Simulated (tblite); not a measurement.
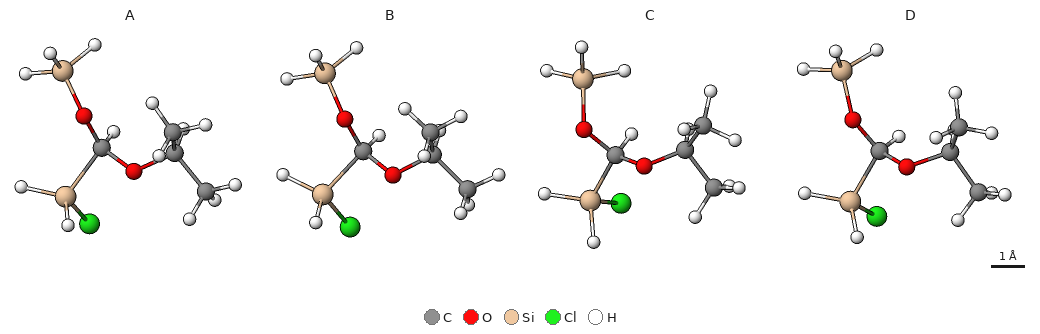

4 geometries from one relaxation of C₄H₁₃ClO₂Si₂, in shuffled order. Style: ball-and-stick. Shown at a tilt.

Computed with tblite 0.8.0, GFN2-xTB geometry optimisation, gas phase. 

**Put them in the order of the run, from the start to the converged end.**

C, D, A, B. They are steps 0, 26, 44, 110, at +35.5 kcal/mol, +8.63 kcal/mol, +4.23 kcal/mol relative to the last. The atom that moves furthest after the best rigid fit is an H atom (1.54 Å). By element the largest moves are H 1.54 Å, Cl 0.91 Å, O 0.74 Å, C 0.46 Å, Si 0.30 Å. Some distances before and after: Cl–Si 2.123 → 2.002 Å, O–Si 1.711 → 1.615 Å, C–Si 1.853 → 1.916 Å, C–O 1.378 → 1.429 Å. Bond angles that change, for instance: C–O–Si 112.6° → 129.3°, O–C–Si 115.7° → 101.7°, O–Si–H 108.9° → 99.6°. Among other motions, groups turn about C–C by about 60°, C–C by about 50°, C–O by about 45°. After 110 geometry steps the energy has fallen by 35.5 kcal/mol.

The GFN2-xTB geometry optimisation behind this (22 atoms in its input) took 2.5 s of wall time on one thread of Intel Xeon at 2.7 GHz, with a peak memory of 0.18 GiB. The host was shared with other jobs, which can slow a run.
